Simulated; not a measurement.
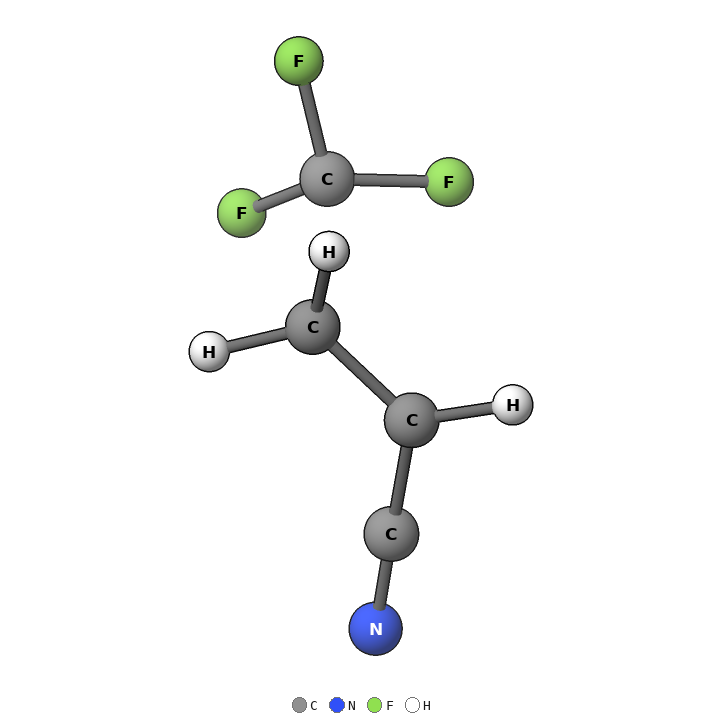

Starting geometry of the run.

Input file:

```yaml
crystal:
  periodic: [false, false, false]
  atoms:
    - {symbol: C, position_ang: [-0.748106, -0.615043, 0.128880]}
    - {symbol: C, position_ang: [-0.424407, -0.380743, -1.201089]}
    - {symbol: C, position_ang: [-0.735259, 0.827851, -1.860943]}
    - {symbol: N, position_ang: [-0.996219, 1.815069, -2.420744]}
    - {symbol: C, position_ang: [0.980979, 0.160368, 1.329080]}
    - {symbol: F, position_ang: [0.697045, 1.381676, 1.710878]}
    - {symbol: F, position_ang: [1.140594, -0.629425, 2.366965]}
    - {symbol: F, position_ang: [2.044265, 0.144330, 0.562892]}
    - {symbol: H, position_ang: [-1.469373, 0.035835, 0.631478]}
    - {symbol: H, position_ang: [-0.644700, -1.628263, 0.525562]}
    - {symbol: H, position_ang: [0.155181, -1.111755, -1.773060]}
basis:
  gaussian: {orbitals: def2-SVP}
magnetization: {spin_polarized: true, initial_magnetization: 1}
hamiltonian: {xc: pbe0, dispersion: d4}
saddle:
  f_tol: 0.04
  max_steps: 70
  order_check: false
  mode_guess:
    - [0.7708, 0.3457, 0.5351]
    - [0.0000, 0.0000, 0.0000]
    - [0.0000, 0.0000, 0.0000]
    - [0.0000, 0.0000, 0.0000]
    - [-0.7708, -0.3457, -0.5351]
    - [0.0000, 0.0000, 0.0000]
    - [0.0000, 0.0000, 0.0000]
    - [0.0000, 0.0000, 0.0000]
    - [0.0000, 0.0000, 0.0000]
    - [0.0000, 0.0000, 0.0000]
    - [0.0000, 0.0000, 0.0000]
```

Output (its end):

```
mean field -13809.15112343 eV, -507.4769436074 hartree, gradient 3.4e-6 eV, S^2 0.762106; 0 other end points of the search recorded, 0 dependent functions left out
the calculation of the forces begins
reference -13809.15114372 eV, -507.4769443529 hartree; 31, 30 occupied and 96, 97 virtual orbitals, 1408 factors
these checks for a lower state are left out or cut short: stability, starts, cluster_reference, orbital_swaps, neighbouring_geometries, increment
1408 factors; integrals over basis functions are off by at most 3.8e-4 eV
mean field -13809.15151148 eV, -507.4769578679 hartree, gradient 2.5e-6 eV, S^2 0.762293; 0 other end points of the search recorded, 0 dependent functions left out
the calculation of the forces begins
reference -13809.15153177 eV, -507.4769586136 hartree; 31, 30 occupied and 96, 97 virtual orbitals, 1408 factors
these checks for a lower state are left out or cut short: stability, starts, cluster_reference, orbital_swaps, neighbouring_geometries, increment
1408 factors; integrals over basis functions are off by at most 3.8e-4 eV
mean field -13809.15138840 eV, -507.4769533449 hartree, gradient 2.2e-6 eV, S^2 0.762508; 0 other end points of the search recorded, 0 dependent functions left out
the calculation of the forces begins
reference -13809.15140868 eV, -507.4769540900 hartree; 31, 30 occupied and 96, 97 virtual orbitals, 1408 factors
saddle step  14: F+E_penalty+E_count = -13809.32557547 eV  max|allowed force component| = 3.148e-2 eV/Å  curvature = +0.1054 eV/Å²  mode residual = 1.19e0 eV/Å²  Δτ_max = 0.0071 Å  (21 rotations, 28 force calls, 578 SCF iters)  cluster: 3 rotations left out, max|force component along them| = 1.062e-7 eV/Å
Error: the saddle search stopped after 14 steps at a force within `saddle.f_tol`, on a geometry that it can call neither a saddle nor a minimum. The deciding curvature is +0.105 ± 0.084 eV/Å² (`saddle.curvature_tol` = 5.0e-2) with a residual of 1.19e0 eV/Å² (`saddle.rotation.residual_tol` = 1.0e-1); the other curvature read beside it is +1.513 ± 0.092 eV/Å². A curvature within its tolerance of zero comes of noisy forces (tighten `saddle.dr2_threshold` and, under a hybrid functional on plane waves, `saddle.exx_energy_threshold`; in a Gaussian basis set `accuracy: high`), of a flat stretch of a valley (tighten `saddle.f_tol`), or of solves that end off the electron count, as they can under `cold` smearing where the levels leave a gap (set `scf.occupations.method` to `fixed`, `gaussian`, `fermi_dirac` or, not under a hybrid functional, `methfessel_paxton`). For a residual above its tolerance raise `saddle.rotation.max_rotations` and `saddle.rotation.max_unguided_rotations`, or loosen `saddle.rotation.residual_tol` where the forces' noise keeps it out of reach. The ± is a reading's asymmetry, taken as the error of a positive curvature. Such a curvature stays undecided where it or the other curvature read, less its own ±, is not over `saddle.curvature_tol`. A negative one must be confirmed at half of `saddle.amplitude`, with the atoms moved between the exchange–correlation grid's points (not under `hamiltonian.xc: hf`) and by an estimate at the nearby stationary point. Where `saddle.amplitude` is far under its default, raise it towards the default first. Otherwise see `saddle.amplitude`. From 8 of its steps this search moved with no negative curvature along its mode to follow. A search started from a geometry of this one does not count those moves and, where it converges, warns only of its own
F+E_penalty+E_count at the last step = -13809.32557547 eV
to start another search from the last step: its geometry and its mode (saddle.mode_guess, Cartesian):
  atoms:
    - { symbol: C, position_ang: [-0.93526552, -0.69551069, -0.03489568] }
    - { symbol: C, position_ang: [-0.51678224, -0.42003093, -1.28216285] }
    - { symbol: C, position_ang: [-0.79758834, 0.81589666, -1.93538529] }
    - { symbol: N, position_ang: [-1.02840207, 1.81514358, -2.47800974] }
    - { symbol: C, position_ang: [1.13563334, 0.22152855, 1.50266119] }
    - { symbol: F, position_ang: [0.85573998, 1.44149803, 1.88760625] }
    - { symbol: F, position_ang: [1.29697253, -0.58072949, 2.52928802] }
    - { symbol: F, position_ang: [2.17468313, 0.19416334, 0.70652649] }
    - { symbol: H, position_ang: [-1.54982952, 0.00993974, 0.52957245] }
    - { symbol: H, position_ang: [-0.71809355, -1.66265937, 0.42342111] }
    - { symbol: H, position_ang: [0.08293226, -1.13933942, -1.84872295] }
  mode_guess:
    - [-0.18934092, 0.00813230, -0.02545997]
    - [0.02592929, -0.08151759, 0.03139519]
    - [0.14628932, -0.05950771, 0.01544984]
    - [0.17287082, -0.04891522, 0.03807160]
    - [0.09822147, 0.01775529, -0.02398082]
    - [-0.20111151, -0.14743297, 0.28100752]
    - [0.41651290, -0.16188990, -0.21537159]
    - [0.02830338, 0.48212696, -0.13288153]
    - [-0.15419649, 0.13867984, -0.13898450]
    - [-0.38150651, -0.00153500, 0.05092517]
    - [0.03802824, -0.14589600, 0.11982909]
```

The run did not converge.

The run behind this (11 atoms in its input) lasted 2.2 min of wall time on one NVIDIA H100 GPU, with 2 threads (processor not recorded). The GPU was shared, and the program was a development build.
